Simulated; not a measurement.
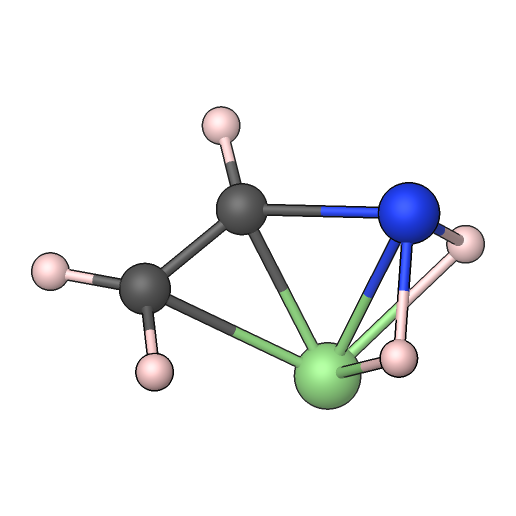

Figure made from data computed with an electronic-structure code.

Ball-and-stick drawing of a structure. Every bond is drawn as one stick, whatever its order. Colours: lithium green, carbon dark grey, silicon blue, hydrogen pink.

Description:

Formula C2H5LiSi. The point group is C1.

The run behind this (9 atoms in its input) needed 39 s (wall time) on 2 threads of Arm Neoverse V1. The host was shared, and the program was a development build.
